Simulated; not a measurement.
# Barriers and T(E) in SiC/AlN/HfB2, part 4 of 5

Is SiC/AlN/HfB2 a contact for electrons or for holes? The semiconductor is SiC zinc blende(111), undoped, with its far face capped by hydrogen, and the metal is HfB2 AlB2(0001), with AlN wurtzite(0001) between them (whole bilayers). After relaxation the nearest pair at the metal is B–Al at 2.67 Å, at a slant. The common net has a side of 3.114 Å, which strains the semiconductor by +0.5 %, the layer between by -0.5 % and the metal by -1.1 %, against typed lattice constants near PBE's. The first steps treat the bulk crystals alone.

PBE DFT, plane waves, PAW files (the session's first sound run).

So far, channels of the lower lead: step 5 (the contact's transmission, atomic planes in the barrier 4 …) 0.0278.

### Step 6. T(E) from the semiconductor into the metal, atomic planes in the barrier 8, gap between the electrodes 12.17 Å

Level of this step: PBE DFT, plane waves, PAW files; ballistic transmission by layer matching between semi-infinite leads.

System of this step: SiC/AlN/HfB2. The cell holds 41 atoms: 7 C, 7 Si, 4 N, 4 Al, 12 B, 6 Hf and 1 H. Cell: a = 3.114 Å, b = 3.114 Å, c = 62.297 Å, α = 90.0°, β = 90.0°, γ = 120.0°. Regions: left electrode, 14 atoms (7 C and 7 Si); barrier, 8 atoms (4 N and 4 Al); right electrode, 18 atoms (12 B and 6 Hf). Vacuum lies along c.

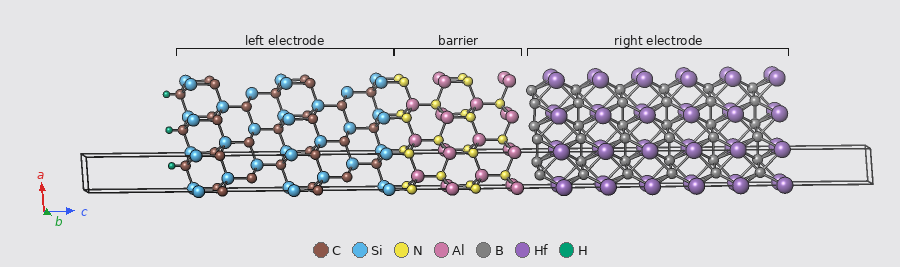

The cell of this step (carbon brown, silicon blue, nitrogen yellow, aluminium pink, boron grey, hafnium purple, hydrogen teal). Bonds to atoms that aren't drawn are left out. 3×1×1 cells are drawn. Some periodic images of atoms are drawn too.

A thicker layer between them.

input.yaml reads:

```yaml
crystal:
  lattice:
    - [3.114, 0.0, 0.0]
    - [-1.557, 2.6968031074, 0.0]
    - [0.0, 0.0, 62.2972989714]
  atoms:
    - { symbol: C, position: [0.66666667, 0.33333333, 0.1300216885] }
    - { symbol: Si, position: [0.0, 0.0, 0.1401116169] }
    - { symbol: C, position: [0.0, 0.0, 0.1705682964] }
    - { symbol: Si, position: [0.33333333, 0.66666667, 0.1806582248] }
    - { symbol: C, position: [0.33333333, 0.66666667, 0.2111149043] }
    - { symbol: Si, position: [0.66666667, 0.33333333, 0.2212048328] }
    - { symbol: C, position: [0.66666667, 0.33333333, 0.2516615122] }
    - { symbol: Si, position: [0.0, 0.0, 0.2617514407] }
    - { symbol: C, position: [0.0, 0.0, 0.2922081202] }
    - { symbol: Si, position: [0.33333333, 0.66666667, 0.3022980486] }
    - { symbol: C, position: [0.33333333, 0.66666667, 0.3327547281] }
    - { symbol: Si, position: [0.66666667, 0.33333333, 0.3428446565] }
    - { symbol: C, position: [0.66666667, 0.33333333, 0.3735494377] }
    - { symbol: Si, position: [0.0, 0.0, 0.3829129079] }
    - { symbol: "N", position: [0.0, 0.0, 0.4119712797] }
    - { symbol: Al, position: [0.33333333, 0.66666667, 0.4228283111] }
    - { symbol: "N", position: [0.33333333, 0.66666667, 0.4527377252] }
    - { symbol: Al, position: [0.0, 0.0, 0.463647091] }
    - { symbol: "N", position: [0.0, 0.0, 0.4935593082] }
    - { symbol: Al, position: [0.33333333, 0.66666667, 0.5044318412] }
    - { symbol: "N", position: [0.33333333, 0.66666667, 0.5343931148] }
    - { symbol: Al, position: [0.0, 0.0, 0.5463585782] }
    - { symbol: B, position: [0.33333333, 0.66666667, 0.5786869327] }
    - { symbol: B, position: [0.66666667, 0.33333333, 0.577958216] }
    - { symbol: Hf, position: [0.0, 0.0, 0.6060963056] }
    - { symbol: B, position: [0.33333333, 0.66666667, 0.6343504809] }
    - { symbol: B, position: [0.66666667, 0.33333333, 0.6343504809] }
    - { symbol: Hf, position: [0.0, 0.0, 0.6624932695] }
    - { symbol: B, position: [0.33333333, 0.66666667, 0.690636058] }
    - { symbol: B, position: [0.66666667, 0.33333333, 0.690636058] }
    - { symbol: Hf, position: [0.0, 0.0, 0.7187788466] }
    - { symbol: B, position: [0.33333333, 0.66666667, 0.7469216351] }
    - { symbol: B, position: [0.66666667, 0.33333333, 0.7469216351] }
    - { symbol: Hf, position: [0.0, 0.0, 0.7750644237] }
    - { symbol: B, position: [0.33333333, 0.66666667, 0.8032072122] }
    - { symbol: B, position: [0.66666667, 0.33333333, 0.8032072122] }
    - { symbol: Hf, position: [0.0, 0.0, 0.8313500008] }
    - { symbol: B, position: [0.33333333, 0.66666667, 0.8594927893] }
    - { symbol: B, position: [0.66666667, 0.33333333, 0.8594927893] }
    - { symbol: Hf, position: [0.0, 0.0, 0.8876355779] }
    - { symbol: H, position: [0.66666667, 0.33333333, 0.1123644221] }
kpoints:
  mp_grid: { grid: [12, 12, 1] }
scf:
  occupations: { method: fermi_dirac, width: 0.1 }
  max_iter: 150
hamiltonian:
  xc: pbe
efield:
  axis: 3
  dipole_correction: true
output:
  transmission:
    kmesh: [18, 18]
    e_range: [-2.5, 2.5]
    de: 0.05
    leads: [[5, 7], [31, 34]]
  dos: { projected: true, e_range: [-6, 5], de: 0.05 }
  write_potential: true
  write_density: true
  volumetric_format: npy
```

Run with:

```sh
$ dft run input.yaml --threads 4 --pin off --max-ram 16384MiB --backend cpu --events-out ev --progress --plain --runs-dir out
```

Numbers of over 12 decimals in the logs are rounded to 6 here.

The program printed:

```text
[...]
Crystal: 41 atoms, lattice volume = 523.163 Å³
Basis set: ecut = 420 eV, 10169 PW (Γ)
Bands: 182, of which v1, the nominal top of the filled ones, is band 141 counted from 1 (140 counted from 0)
Symmetry: 6 space group operations
[...]
k-points: 19 of 144 (time reversal used)
[...]
SCF iter   1: F=—  HF=-106136.648691 eV  |F-HF|=—  |Δ(HF+E_count)|=         —  Δρ=5.31e-3  dr2=8.20e0  ethr=1.77e-3  p=-0.182 e·Å  D=-6.30e-2 V/Å  ΔV_dip=3.93 eV  dr2_dipole=1.31e1  V_vac-E_F(+/−)=5.49/1.62 eV  ⟨swp⟩=8.9  Hψ=19000  notcnv=0  defer=151
[...]
SCF iter  13: F=-106136.433524 eV  HF=-106136.433524 eV  |F-HF|=1.70e-8  |Δ(HF+E_count)|=   2.16e-8  Δρ=1.56e-6  dr2=2.64e-8  ethr=3.56e-11  p=-0.087 e·Å  D=-3.00e-2 V/Å  ΔV_dip=1.87 eV  dr2_dipole=5.72e-11  V_vac-E_F(+/−)=4.58/2.77 eV  ⟨swp⟩=18.3  Hψ=17706  notcnv=0
[...]
SCF 1 converged in 13 iterations: F = -106136.433524 eV  dr2 = 2.64e-8
[...]
transmission: 193 of 1924 steps passed
transmission: 385 of 1924 steps passed
[...]
transmission: 1924 of 1924 steps passed
[...]
SCF converged after 13 iterations
Free energy (F): -106136.433524 eV
[...]
Internal energy: -106136.315905 eV  (E = F + TS)
E sigma→0 (E₀):  -106136.374714 eV
Entropy (-TS):   -0.117619 eV (-2.869 meV/atom)
Fermi energy:    10.864413 eV
Dipole field:    D = -0.029990 V/Å  (p = -0.086706 e·Å, saw-weighted, corrected)
Work function:   Φ+ = 4.5838 eV (in doubt: plateau slope 3.2e-1 eV/Å)   Φ− = 2.7652 eV
[...]
--- Band table (eV; the first three rows and the last of 19) ---
  k-point 0: bands = [... 137 lower, 10.6635, 11.3352, 11.5595, 11.5595, 11.9308, 11.9308, 12.1148, 12.1468, ... 37 higher]
  k-point 1: bands = [... 137 lower, 10.5562, 11.0934, 11.4893, 11.5747, 12.0767, 12.0910, 12.1333, 12.4001, ... 37 higher]
  k-point 2: bands = [... 137 lower, 10.1813, 10.2941, 10.7205, 10.8104, 12.0427, 12.4170, 12.5084, 12.6737, ... 37 higher]
  k-point 18: bands = [... 137 lower, 8.2597, 9.5975, 10.2142, 11.0441, 11.0441, 12.8261, 12.9638, 12.9965, ... 37 higher]
--- Transmission ---
  basis      : 73 plane waves across, 52 finite elements along
  points     : 37, standing for a mesh of 18 x 18
[...]
channels       : 2.777778e-2 a spin
[...]
slowest decay  : 0.0718 /Å at (0.4444, 0.0556)
[...]
channels       : 2.438272e-1 a spin
[...]
slowest decay  : 0.0541 /Å at (0.2222, 0.1667)
  junction   : crystal 0 to crystal 1, 16.94 to 46.35 Å
    transmission   : 0.000000e0 a spin
[...]
```

Elapsed: 3.8 min, on 4 threads of Arm Neoverse V1, shared host; peak memory 3.5 GiB; 15 min of CPU time.

This step gave:

| Item | Value |
| --- | --- |
| free energy | -106136.4335 eV |
| Fermi energy | 10.86 eV |
| potential step in the lower lead | 124 meV |
| potential step in the upper lead | 71.8 meV |

One spin. Table of transmission, zone mean by energy, zero at the Fermi level:

```tsv
energy (eV)	transmission, zone mean
-2.500	0.00207
-2.000	2.2e-4
-1.500	1.4e-6
-1.000	0
-0.500	0
0.000	0
0.500	1.9e-7
1.000	1.9e-4
1.500	8.2e-4
2.000	0.00317
2.250	0.0269
2.500	0.0512
```

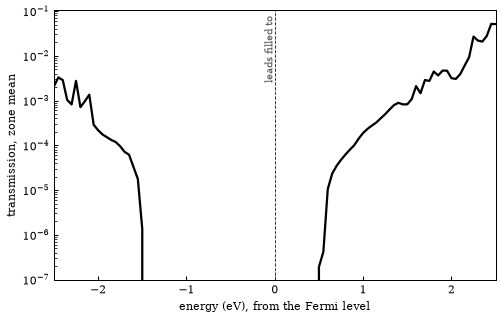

Transmission, zone mean, plotted against energy.

One spin. Open channels, zone mean against energy, zero at the Fermi level:

```tsv
energy (eV)	lower lead	upper lead
-2.5000	0.972	0.657
-2.2500	0.657	0.787
-2.0000	0.435	0.806
-1.7500	0.194	0.769
-1.5000	0.00309	0.824
-1.2500	0	0.620
-1.0000	0	0.522
-0.7500	0	0.503
-0.5000	0	0.225
-0.2500	0	0.262
0.0000	0.0278	0.244
0.2500	0.0648	0.448
0.5000	0.139	0.559
0.7500	0.176	0.713
1.0000	0.306	0.898
1.2500	0.343	1.02
1.5000	0.472	1.39
1.7500	0.528	1.59
2.0000	0.602	1.68
2.2500	0.75	1.65
2.5000	0.898	1.76
```

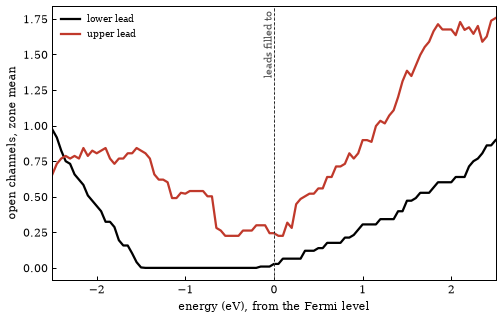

Open channels, zone mean, plotted against energy.

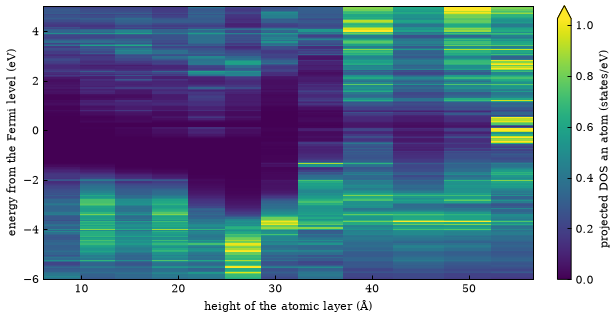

Projected DOS an atom over height of the atomic layer and energy from the Fermi level. Layers: H C Si C Si C Si C Si C Si C Si C Si N Al N Al N Al N Al B2 Hf B2 Hf B2 Hf B2 Hf B2 Hf B2 Hf; projections on atoms miss part of the total, and the computed bands can run out at the top of the range; a column is the mean of 3 neighbouring layers, the last of those left over.

The semiconductor's channels close between -1.50 and -0.15 eV. In the worse lead the potential repeats within 124 meV, which the program flags as too much for a lead, so a field runs through the lead, as a polar stacking gives, or the lead is short. At one or more of this run's solves the program warned of density in the dipole ramp over its bound, where dipole, forces and levels can be off.

### Step 7. The contact's transmission, atomic planes in the barrier 12, gap between the electrodes 17.26 Å

System of this step: SiC/AlN/HfB2. The cell holds 45 atoms: 7 C, 7 Si, 6 N, 6 Al, 12 B, 6 Hf and 1 H. Cell: a = 3.114 Å, b = 3.114 Å, c = 67.384 Å, α = 90.0°, β = 90.0°, γ = 120.0°. Regions: left electrode, 14 atoms (7 C and 7 Si); barrier, 12 atoms (6 N and 6 Al); right electrode, 18 atoms (12 B and 6 Hf). Vacuum lies along c.

A thicker layer between them.

input.yaml reads:

```yaml
crystal:
  lattice:
    - [3.114, 0.0, 0.0]
    - [-1.557, 2.6968031074, 0.0]
    - [0.0, 0.0, 67.3842091899]
  atoms:
    - { symbol: C, position: [0.66666667, 0.33333333, 0.1202062041] }
    - { symbol: Si, position: [0.0, 0.0, 0.1295344324] }
    - { symbol: C, position: [0.0, 0.0, 0.1576919027] }
    - { symbol: Si, position: [0.33333333, 0.66666667, 0.167020131] }
    - { symbol: C, position: [0.33333333, 0.66666667, 0.1951776013] }
    - { symbol: Si, position: [0.66666667, 0.33333333, 0.2045058296] }
    - { symbol: C, position: [0.66666667, 0.33333333, 0.2326632998] }
    - { symbol: Si, position: [0.0, 0.0, 0.2419915282] }
    - { symbol: C, position: [0.0, 0.0, 0.2701489984] }
    - { symbol: Si, position: [0.33333333, 0.66666667, 0.2794772268] }
    - { symbol: C, position: [0.33333333, 0.66666667, 0.307634697] }
    - { symbol: Si, position: [0.66666667, 0.33333333, 0.3169629254] }
    - { symbol: C, position: [0.66666667, 0.33333333, 0.3453497679] }
    - { symbol: Si, position: [0.0, 0.0, 0.3540063791] }
    - { symbol: "N", position: [0.0, 0.0, 0.3808711015] }
    - { symbol: Al, position: [0.33333333, 0.66666667, 0.3909085233] }
    - { symbol: "N", position: [0.33333333, 0.66666667, 0.4185600419] }
    - { symbol: Al, position: [0.0, 0.0, 0.4286458473] }
    - { symbol: "N", position: [0.0, 0.0, 0.4562999574] }
    - { symbol: Al, position: [0.33333333, 0.66666667, 0.4663517105] }
    - { symbol: "N", position: [0.33333333, 0.66666667, 0.4940511737] }
    - { symbol: Al, position: [0.0, 0.0, 0.5041369792] }
    - { symbol: "N", position: [0.0, 0.0, 0.5317910892] }
    - { symbol: Al, position: [0.33333333, 0.66666667, 0.5418428424] }
    - { symbol: "N", position: [0.33333333, 0.66666667, 0.5695423055] }
    - { symbol: Al, position: [0.0, 0.0, 0.5806044826] }
    - { symbol: B, position: [0.33333333, 0.66666667, 0.610492333] }
    - { symbol: B, position: [0.66666667, 0.33333333, 0.609818628] }
    - { symbol: Hf, position: [0.0, 0.0, 0.6358325413] }
    - { symbol: B, position: [0.33333333, 0.66666667, 0.661953777] }
    - { symbol: B, position: [0.66666667, 0.33333333, 0.661953777] }
    - { symbol: Hf, position: [0.0, 0.0, 0.6879720345] }
    - { symbol: B, position: [0.33333333, 0.66666667, 0.7139902921] }
    - { symbol: B, position: [0.66666667, 0.33333333, 0.7139902921] }
    - { symbol: Hf, position: [0.0, 0.0, 0.7400085497] }
    - { symbol: B, position: [0.33333333, 0.66666667, 0.7660268073] }
    - { symbol: B, position: [0.66666667, 0.33333333, 0.7660268073] }
    - { symbol: Hf, position: [0.0, 0.0, 0.7920450649] }
    - { symbol: B, position: [0.33333333, 0.66666667, 0.8180633225] }
    - { symbol: B, position: [0.66666667, 0.33333333, 0.8180633225] }
    - { symbol: Hf, position: [0.0, 0.0, 0.8440815801] }
    - { symbol: B, position: [0.33333333, 0.66666667, 0.8700998377] }
    - { symbol: B, position: [0.66666667, 0.33333333, 0.8700998377] }
    - { symbol: Hf, position: [0.0, 0.0, 0.8961180953] }
    - { symbol: H, position: [0.66666667, 0.33333333, 0.1038819047] }
kpoints:
  mp_grid: { grid: [12, 12, 1] }
scf:
  occupations: { method: fermi_dirac, width: 0.1 }
  max_iter: 150
hamiltonian:
  xc: pbe
efield:
  axis: 3
  dipole_correction: true
output:
  transmission:
    kmesh: [18, 18]
    e_range: [-2.5, 2.5]
    de: 0.05
    leads: [[5, 7], [35, 38]]
  dos: { projected: true, e_range: [-6, 5], de: 0.05 }
  write_potential: true
  write_density: true
  volumetric_format: npy
```

The program printed:

```text
[...]
Crystal: 45 atoms, lattice volume = 565.882 Å³
Basis set: ecut = 420 eV, 10989 PW (Γ)
Bands: 194, of which v1, the nominal top of the filled ones, is band 149 counted from 1 (148 counted from 0)
Symmetry: 6 space group operations
[...]
k-points: 19 of 144 (time reversal used)
[...]
points     : 37, standing for a mesh of 18 x 18
[...]
channels       : 2.777778e-2 a spin
[...]
slowest decay  : 0.0730 /Å at (0.4444, 0.0556)
[...]
channels       : 2.438272e-1 a spin
[...]
slowest decay  : 0.0544 /Å at (0.2222, 0.1667)
  junction   : crystal 0 to crystal 1, 16.94 to 51.44 Å
    transmission   : 0.000000e0 a spin
[...]
[key lines of the parts left out:]
SCF converged after 14 iterations
Free energy (F): -107984.849128 eV
Fermi energy:    10.765208 eV
Dipole field:    D = -0.027555 V/Å  (p = -0.086170 e·Å, saw-weighted, corrected)
Work function:   Φ+ = 4.5323 eV (in doubt: plateau slope 6.4e-1 eV/Å)   Φ− = 2.7695 eV
```

It took 4.4 min on 4 threads; peak memory 3.9 GiB.

The semiconductor's channels close between -1.50 and -0.15 eV. In the worse lead the potential repeats within 123 meV, which the program flags as too much for a lead, so a field runs through the lead, as a polar stacking gives, or the lead is short. At one or more of this run's solves the program warned of density in the dipole ramp over its bound, where dipole, forces and levels can be off.

### Step 8. The series together

Times are for 4 threads of Arm Neoverse V1, shared host. The runs compared:

```tsv
no.	gap between the electrodes (Å)	potential step in the lower lead (meV)	time	memory (GiB)
1	7.09	117.1	3.3 min	3.0
2	12.17	124	3.8 min	3.5
3	17.26	123.2	4.4 min	3.9
```

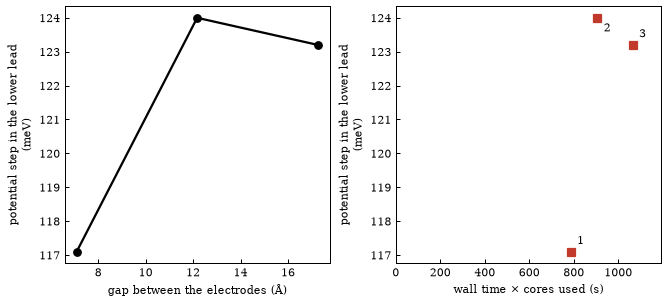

The series as plots; the last panel sets the first result against cost, with the runs numbered as in the table.

The runs together. Transmission, zone mean against energy, zero at the Fermi level:

```tsv
energy (eV)	7.09	12.17	17.26
-2.5000	0.0191	0.00207	5.1e-4
-2.3500	0.0263	0.00103	1.2e-4
-2.2500	0.0473	0.00275	9.5e-5
-2.0000	0.00435	2.2e-4	3.9e-5
-1.7500	0.00280	9.5e-5	6.6e-6
-1.5000	3.2e-5	1.4e-6	1.9e-7
-1.2500	0	0	0
-1.0000	0	0	0
-0.7500	0	0	0
-0.5000	0	0	0
-0.2500	0	0	0
0.0000	0	0	0
0.2500	0	0	0
0.5000	0.00362	1.9e-7	3.1e-7
0.7500	0.0293	4.7e-5	4.9e-6
1.0000	0.0648	1.9e-4	2.1e-5
1.2500	0.0957	5.0e-4	5.3e-5
1.5000	0.113	8.2e-4	1.1e-4
1.5500	0.124	0.00108	1.3e-4
1.7500	0.105	0.00275	0.00306
1.9000	0.122	0.00468	0.00218
2.0000	0.102	0.00317	0.00327
2.0500	0.100	0.00305	0.00857
2.2500	0.108	0.0269	0.00259
2.3500	0.113	0.0208	0.00520
2.5000	0.131	0.0512	0.00272
```

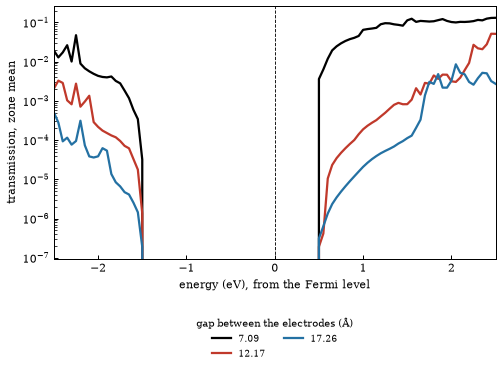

Transmission, zone mean, plotted against energy.

(Continued in part 5 of 5.)

[Logs are printed without paths, hosts, clocks, repeated set-up lines and the standing remarks that a program may print on its own settings, such as how far it seeks lower states.]

[Hosts, paths, dates, database ids (printed as entryN), source tags and the programs' standing remarks are cut or masked in the printed files.]
